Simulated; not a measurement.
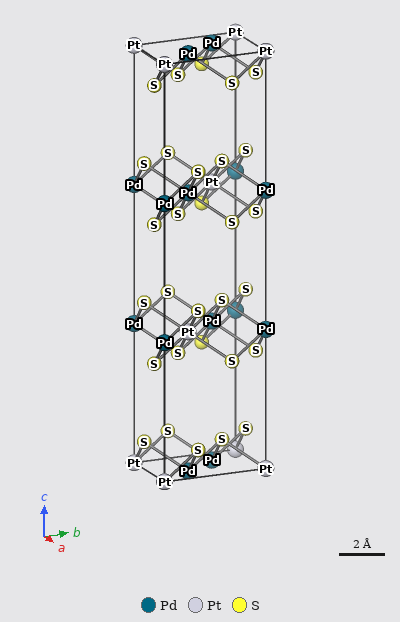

**Figure 1.** The structure (ball-and-stick view of the cell 3 times as large as that of the calculation, set on its symmetry axes, seen slightly off an axis). An atom can appear more than once, as a periodic image. Near neighbours in the periodic cell (some may lie outside the picture): Pd has 6 S at 2.40 Å; Pt has 6 S at 2.40 Å; S has 2 Pd at 2.40 Å and 1 Pt at 2.40 Å.

## Run report: Pd₂PtS₆, band-structure calculation

Pd₂PtS₆ (R-3, 9 atoms in the cell), computed with DFT PBE, scalar-relativistic, plane waves, PAW, no spin polarisation.

The structure was made by a generator, so it may or may not be a known phase.

**What the program printed**
```
scf.n_extra_bands = 22 over 45 filled bands (N_el = 90.0): the run solves 67 bands
Engine: dft, aarch64-unknown-linux-gnu
Pseudopotentials: kind: paw
Pseudopotential: Pd, paw, valence charge 18, recommended cutoff 420 eV (normal), Pd.paw
Pseudopotential: Pt, paw, valence charge 18, recommended cutoff 420 eV (normal), Pt.paw
Pseudopotential: S, paw, valence charge 6, recommended cutoff 420 eV (normal), S.paw
Functional definition: PBE
  parameter kappa = 0.804
  parameter beta = 0.06672455060314922
  exchange = pbe_x(kappa = kappa, mu = beta*pi^2/3)
  correlation = pbe_c(beta = beta)
Crystal: 9 atoms, lattice volume = 207.286 Å³
Basis set: ecut = 420 eV, 4029 PW (Γ), exchange–correlation on 100×100×100 points (8 copies of the dense FFT grid, shifted against one another)
Bands: 67, of which v1, the nominal top of the filled ones, is band 45 counted from 1 (44 counted from 0)
Symmetry: 6 space group operations
Space group: R-3 (ITA 148), of the structure as read, at distance tolerance 5.9e-5 Å
k-points: 40 of 216
Non-local potential: Pd, projectors of the file, l = 0: 2, l = 1: 2, l = 2: 2, l = 3: 1
Non-local potential: Pt, projectors of the file, l = 0: 3, l = 1: 2, l = 2: 2, l = 3: 1
Non-local potential: S, projectors of the file, l = 0: 2, l = 1: 2, l = 2: 2
PAW form: soft (Blöchl's): semilocal exchange-correlation on the pseudo side does not see the compensation charge
PAW one-centre angular grid: Pd, 590 points (default); XC on 64 Gauss nodes
PAW one-centre angular grid: Pt, 590 points (default); XC on 64 Gauss nodes
PAW one-centre angular grid: S, 110 points (default); XC on 64 Gauss nodes
Initial density: superposition of atomic densities (neutral atoms: chi_scale 0, normalization atom), corrected by the library's trained network
Initial wavefunctions: pseudopotential atomic-orbital guess
Functional: x = pbe(κ = 0.804, μ = 0.2195149727645171), c = pbe(β = 0.06672455060314922)
SCF iter   1: F=—  HF=-31883.301827 eV  |F-HF|=—  |Δ(HF+E_count)|=         —  Δρ=3.88e-3  dr2=4.87e-2  ethr=1.77e-3  ⟨swp⟩=6.3  Hψ=11980  notcnv=0  defer=250
preconditioner: auto → Resta (q_TF=auto, 2.374 Å⁻¹)  ε∞=4.3  [insulator: Δε(μ)=1.050 eV  Ē_g=11.493 eV  σ=0.020 eV  W_gap=1.00  n_scr=46 (ndim 8)  ℏωp=21.0 eV  f_vac=0.190  D(μ)=0.00/eV (n_scr^D=0)  ε∞_Penn≈4.3]
SCF iter   2: F=—  HF=-31883.300503 eV  |F-HF|=—  |Δ(HF+E_count)|=   1.32e-3  Δρ=2.76e-3  dr2=1.87e-2  ethr=5.41e-5  ⟨swp⟩=2.5  Hψ=4606  notcnv=0  defer=640
SCF iter   3: F=—  HF=-31883.298254 eV  |F-HF|=—  |Δ(HF+E_count)|=   2.25e-3  Δρ=1.18e-3  dr2=2.03e-3  ethr=2.08e-5  ⟨swp⟩=2.0  Hψ=2820  notcnv=0  defer=640
SCF iter   4: F=—  HF=-31883.298482 eV  |F-HF|=—  |Δ(HF+E_count)|=   2.28e-4  Δρ=4.14e-4  dr2=5.13e-4  ethr=2.26e-6  ⟨swp⟩=2.2  Hψ=3230  notcnv=0  defer=640
SCF iter   5: F=—  HF=-31883.298454 eV  |F-HF|=—  |Δ(HF+E_count)|=   2.85e-5  Δρ=1.32e-4  dr2=3.88e-5  ethr=5.70e-7  ⟨swp⟩=2.0  Hψ=3084  notcnv=0  defer=640
SCF iter   6: F=—  HF=-31883.298504 eV  |F-HF|=—  |Δ(HF+E_count)|=   5.04e-5  Δρ=5.47e-5  dr2=7.55e-6  ethr=4.31e-8  ⟨swp⟩=2.0  Hψ=3112  notcnv=0  defer=640
SCF iter   7: F=—  HF=-31883.298513 eV  |F-HF|=—  |Δ(HF+E_count)|=   9.08e-6  Δρ=1.64e-5  dr2=1.26e-6  ethr=8.38e-9  ⟨swp⟩=2.0  Hψ=3151  notcnv=0  defer=640
SCF iter   8: F=-31883.298514 eV  HF=-31883.298514 eV  |F-HF|=1.06e-8  |Δ(HF+E_count)|=   8.48e-7  Δρ=4.41e-6  dr2=9.44e-8  ethr=1.11e-10  ⟨swp⟩=16.0  Hψ=22165  notcnv=0
SCF 1 converged in 8 iterations: F = -31883.298514 eV  dr2 = 9.44e-8
  greatest PAW one-centre occupation: 1.000 electrons in one spin orbital (limit 2), on the Pt atom at site 2 (counted from 0), in its partial waves of l = 0
```

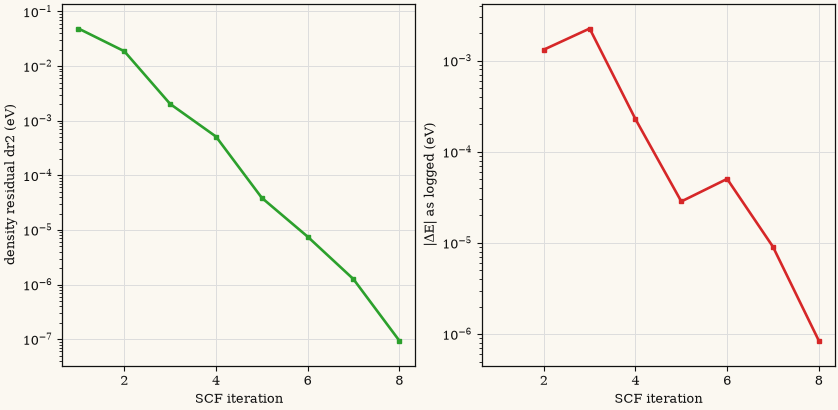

**Figure 2.** Convergence of the self-consistent field: density residual dr2 and size of the energy change against the SCF iteration. The residual falls at every step.

```
NSCF: frozen V_eff on 101 k-points
NSCF: frozen V_eff on 125 k-points
SCF converged after 8 iterations
Free energy (F): -31883.298514 eV
Harris-Foulkes:  -31883.298514 eV  (|F-HF|=1.06e-8)
Internal energy: -31883.298514 eV  (E = F + TS)
E sigma→0 (E₀):  -31883.298514 eV
Fermi energy:    6.871591 eV
--- Per-component energies (eV) ---
  E_band       = -1208.532944
  E_kinetic    = 2292.884703
  E_local      = -13083.457814  (includes V_loc(G=0)·N_el)
  E_nonlocal   = 799.547434
  E_hartree    = 5499.394077
  E_xc         = -1178.322090
  E_vxc        = -1246.116542  (∫ρ·V_xc dr)
  E_paw        = -20551.404839  (= ΣΔE_a)
  E_vpaw       = -970.151178  (= ΣTr[D̂ρ^β])
  E_aug_tail   = 0.000624  (compensation charges beyond the density's cutoff)
  E_ewald      = -5661.940609
  E_smearing   = -0.000000  (= −TS)
  E_closure    = -0.000000  (closes the sum)
  Σ components = -31883.298514   (vs F -31883.298514, Δ=0.00e0)
--- Forces (eV/Å), atoms counted from 1 ---
  atom   1  Pd     0.00000000     0.00000000     0.00029605
  atom   2  Pd    -0.00000000    -0.00000000    -0.00029605
  atom   3  Pt     0.00000000    -0.00000000     0.00000000
  atom   4  S     -0.00018620     0.00018012     0.00101825
  atom   5  S      0.00024909     0.00007119     0.00101825
  atom   6  S     -0.00006289    -0.00025132     0.00101825
  atom   7  S      0.00018620    -0.00018012    -0.00101825
  atom   8  S      0.00006289     0.00025132    -0.00101825
  atom   9  S     -0.00024909    -0.00007119    -0.00101825
  max |Σ_I F_I| component: 4.34e-19 eV/Å
--- Stress (GPa, compression-positive) ---
        0.003006       0.000000      -0.000000
       -0.000000       0.003006       0.000000
       -0.000000       0.000000       0.035108
  P = ⅓ Tr σ = 0.0137 GPa (0.137 kbar)
--- Band table (eV; the first three rows and the last of 40) ---
  k-point 0: bands = ["-92.4169", "-78.8076", "-78.8071", "-46.6458", "-46.6458", "-46.5356", "-44.5358", "-44.5358", "-44.5276", "-44.5276", "-44.4304", "-44.4287", "-7.4946", "-5.7817", "-5.7817", "-5.7144", "-5.7144", "-5.4686", "0.9212", "0.9212", "1.0052", "1.2065", "1.2065", "1.2595", "1.3398", "1.3398", "1.8766", "2.7600", "2.7600", "2.7841", "2.7841", "3.2672", "3.2672", "3.6040", "3.6397", "3.9644", "4.1062", "5.0554", "5.0554", "5.1735", "5.3421", "5.3421", "6.0643", "6.0643", "6.0688", "7.7898", "7.7898", "8.1324", "8.1324", "9.0111", "9.0111", "11.9918", "12.3994", "13.5197", "14.0829", "14.7957", "14.7957", "14.9058", "14.9058", "15.1820", "15.1820", "15.2419", "15.3470", "16.1133", "16.7110", "16.8921", "16.8921"]
  k-point 1: bands = ["-92.4169", "-78.8076", "-78.8071", "-46.6458", "-46.6458", "-46.5356", "-44.5359", "-44.5353", "-44.5280", "-44.5275", "-44.4303", "-44.4288", "-7.3904", "-5.8680", "-5.8062", "-5.7671", "-5.7092", "-5.4877", "0.7742", "0.9321", "0.9473", "1.0447", "1.2029", "1.2459", "1.3596", "1.8257", "2.2600", "2.6150", "2.7225", "2.7245", "2.7630", "3.1500", "3.1872", "3.7199", "3.7960", "3.9688", "4.1664", "4.8731", "4.9414", "5.0769", "5.3201", "5.5652", "5.9465", "6.0785", "6.1979", "7.6804", "7.8464", "8.1439", "8.2543", "8.6979", "8.9122", "12.3738", "12.9270", "13.2143", "13.7009", "14.1993", "14.4011", "14.8013", "14.9154", "15.3580", "15.5379", "15.6088", "15.7391", "16.1618", "16.2563", "16.3630", "16.8823"]
  k-point 2: bands = ["-92.4169", "-78.8075", "-78.8072", "-46.6458", "-46.6458", "-46.5357", "-44.5361", "-44.5343", "-44.5291", "-44.5272", "-44.4300", "-44.4290", "-7.0976", "-6.1912", "-5.9242", "-5.7375", "-5.6898", "-5.5372", "0.4402", "0.9853", "1.0236", "1.1988", "1.3027", "1.3823", "1.4988", "1.9921", "2.3630", "2.4597", "2.5713", "2.6198", "2.8744", "2.9090", "3.4192", "3.8427", "3.8474", "4.0717", "4.4478", "4.6216", "4.8852", "5.0580", "5.1234", "5.7562", "5.8363", "6.0196", "6.3361", "7.6125", "7.8362", "8.1227", "8.1987", "8.6526", "8.7281", "12.3221", "13.2848", "13.3801", "13.5319", "13.8871", "14.0608", "14.3314", "14.8996", "15.3303", "15.4502", "15.9910", "16.0194", "16.1529", "16.2930", "16.4356", "16.5545"]
  k-point 39: bands = ["-92.4169", "-78.8076", "-78.8071", "-46.6458", "-46.6458", "-46.5357", "-44.5358", "-44.5358", "-44.5276", "-44.5276", "-44.4304", "-44.4287", "-7.4545", "-5.7820", "-5.7820", "-5.7152", "-5.7152", "-5.5606", "0.9219", "0.9219", "1.1305", "1.2174", "1.2174", "1.3528", "1.3528", "1.3896", "1.8459", "2.7481", "2.7481", "2.7731", "2.7731", "3.2662", "3.2662", "3.6026", "3.6371", "4.0319", "4.1759", "5.1095", "5.1095", "5.1644", "5.4001", "5.4001", "5.5414", "6.0439", "6.0439", "7.6237", "7.6237", "7.9844", "7.9844", "9.0357", "9.0357", "12.4050", "12.8694", "13.5865", "13.9053", "14.2193", "15.1181", "15.1181", "15.4072", "15.4324", "15.4324", "15.5389", "15.5625", "15.5625", "16.6881", "16.6881", "16.8826"]
--- Löwdin populations: 9 sites ---
  site symbol       q [e]
     0     Pd     16.8034
     1     Pd     16.8034
     2     Pt     17.2927
     3      S      6.3845
     4      S      6.3845
     5      S      6.3845
     6      S      6.3845
     7      S      6.3845
     8      S      6.3845
  spilling = 0.008815 (of n_electrons = 90.000000)
--- Bader charges: 9 sites ---
  site symbol  charge [e]  shift [e]
     0     Pd      0.5270     0.0144
     1     Pd      0.5269     0.0144
     2     Pt      0.4810     0.0113
     3      S     -0.2558     0.0067
     4      S     -0.2558     0.0067
     5      S     -0.2558     0.0067
     6      S     -0.2558     0.0067
     7      S     -0.2558     0.0067
     8      S     -0.2558     0.0067
  estimated error of the sums over rays = 6.7e-4 e
```

**File populations.tsv**
```
# site	symbol	l	j	q
# orbitals = lowdin
# n_electrons = 90.000000
# spilling = 0.008815
0	Pd	0_4S	-	1.997793
0	Pd	1_4P	-	5.997786
0	Pd	2_4D	-	8.807822
1	Pd	0_4S	-	1.997793
1	Pd	1_4P	-	5.997786
1	Pd	2_4D	-	8.807822
2	Pt	0_5S	-	1.983965
2	Pt	0_6S	-	0.749941
2	Pt	1_5P	-	5.998383
2	Pt	2_5D	-	8.560460
3	S	0_3S	-	1.907329
3	S	1_3P	-	4.477192
4	S	0_3S	-	1.907329
4	S	1_3P	-	4.477192
5	S	0_3S	-	1.907329
5	S	1_3P	-	4.477192
6	S	0_3S	-	1.907329
6	S	1_3P	-	4.477192
7	S	0_3S	-	1.907329
7	S	1_3P	-	4.477192
8	S	0_3S	-	1.907329
8	S	1_3P	-	4.477192
```

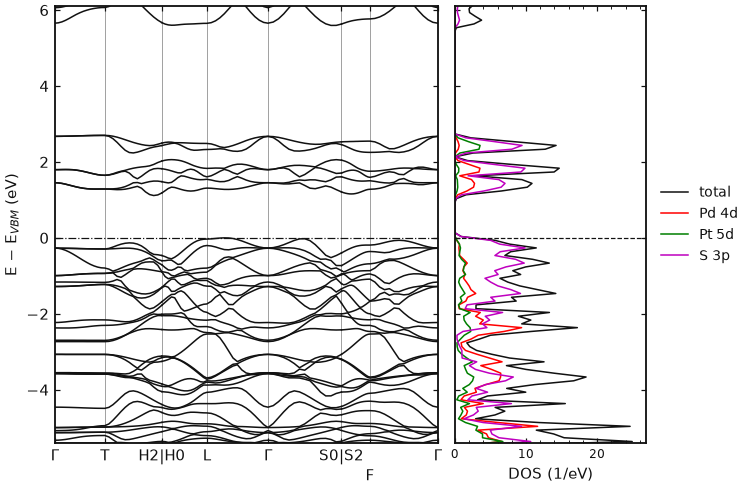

**Figure 3.** Band structure along Γ–T–H2|H0–L–Γ–S0|S2–F–Γ and density of states (projected on Löwdin-orthogonalised atomic shells), with energies from the valence-band top. There is a gap of 1.11 eV on this path, indirect, from between L and Γ to between T and H2.

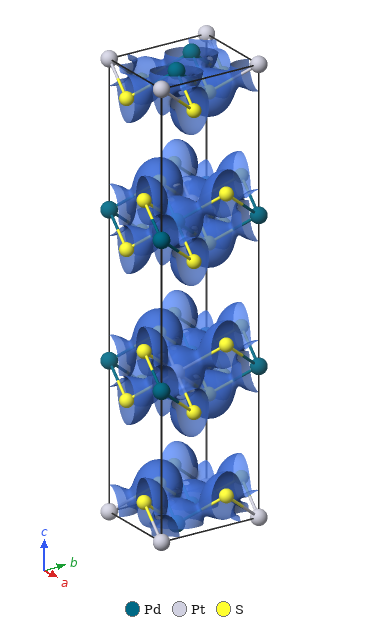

**Figure 4.** Isosurface of the valence electron density at 0.5 e/Å³ (blue), seen slightly off an axis. Sticks mark near contacts. The outline is the cell set on symmetry axes. At this value the density is joined into sheets; it holds about 75 % of the electrons treated as valence (semicore included). On the grid the lowest density along these lines, outside the cores, is 0.66 e/Å³ (Pt–S, 2.40 Å) and 0.58 e/Å³ (Pd–S, 2.40 Å). In a PAW calculation such maps are meaningful between the atoms, not at the nuclei.

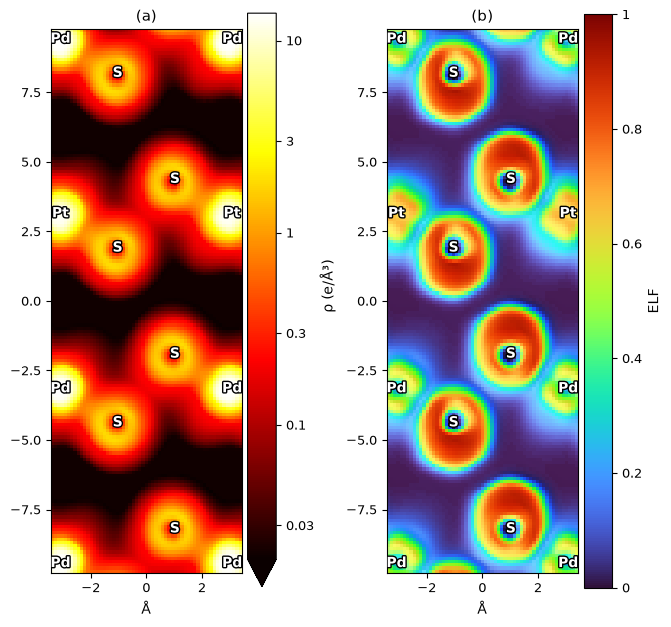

**Figure 5.** (a) valence pseudo-density; (b) ELF on the (100) plane of the conventional cell. Pt–S (2.40 Å): the density is about 0.66 e/Å³ at the midpoint; the ELF is about 0.45 at the midpoint. Pd–S (2.40 Å): ρ is about 0.58 e/Å³ halfway; the ELF is about 0.45 at the midpoint. Away from the nuclei the density in this plane falls to 0.004 e/Å³ at its lowest. The strong features right at Pd and Pt lie inside the PAW spheres (semicore, d or f shells) and say nothing about bonding.

This output came from the following input.

**The input**
```yaml
crystal:
  lattice:
    - [3.0856632181, 1.7815084896, 6.2846781]
    - [-3.0856632181, 1.7815084896, 6.2846781]
    - [0.0, -3.5630169791, 6.2846781]
  atoms:
    - { symbol: Pd, position: [0.666647, 0.666647, 0.666647] }
    - { symbol: Pd, position: [0.333353, 0.333353, 0.333353] }
    - { symbol: Pt, position: [0.0, 0.0, 0.0] }
    - { symbol: S, position: [0.267493, 0.934527, 0.601391] }
    - { symbol: S, position: [0.934527, 0.601391, 0.267493] }
    - { symbol: S, position: [0.601391, 0.267493, 0.934527] }
    - { symbol: S, position: [0.732507, 0.065473, 0.398609] }
    - { symbol: S, position: [0.398609, 0.732507, 0.065473] }
    - { symbol: S, position: [0.065473, 0.398609, 0.732507] }
basis:
  ecutwfc: 420
kpoints:
  mp_grid: { grid: [6, 6, 6] }
  band_path:
    path:
      - [[0.0, 0.0, 0.0], [-0.5, -0.5, -0.5], [-0.5, -0.22023627, -0.77976373]]
      - [[-0.22023627, 0.22023627, -0.5], [0.0, 0.0, -0.5], [0.0, 0.0, 0.0], [0.0, 0.36011814, -0.36011814]]
      - [[-0.36011814, 0.0, -0.63988186], [-0.5, 0.0, -0.5], [0.0, 0.0, 0.0]]
    npoints: 14
hamiltonian:
  xc: pbe
scf:
  occupations: { method: gaussian, width: 0.02 }
  n_extra_bands: 22
output:
  forces: true
  stress: true
  eigenvalues: true
  populations: true
  dos: { projected: true, de: 0.02, nscf_kmesh: { grid: [9, 9, 9] } }
  bader: true
  write_density: true
  write_potential: true
  elf: true
  volumetric_format: npy
```

Launched with:
```bash
dft run input.yaml --threads 4 --pin off --max-ram 8192MiB --backend cpu --events-out ev --progress --plain --runs-dir out
```

**Key numbers**

- outcome: converged
- space group (tolerance 0.01 Å): R-3 (148)
- electrons treated: 90
- free energy: −31883.2985 eV
- Fermi energy: 6.872 eV
- gap on the k-point mesh: 1.03 eV
- gap on the band path: 1.11 eV
- pressure: 0.01 GPa
- largest force (length of the vector): 0.001 eV/Å
- hardware: 4 threads of Arm Neoverse V2, 24 GiB of memory available, shared host
- wall time: 58 s (CPU time 3.8 min)
- peak memory: 1.3 GiB

**Remarks**

Spin–orbit coupling is left out, which matters for Pt.
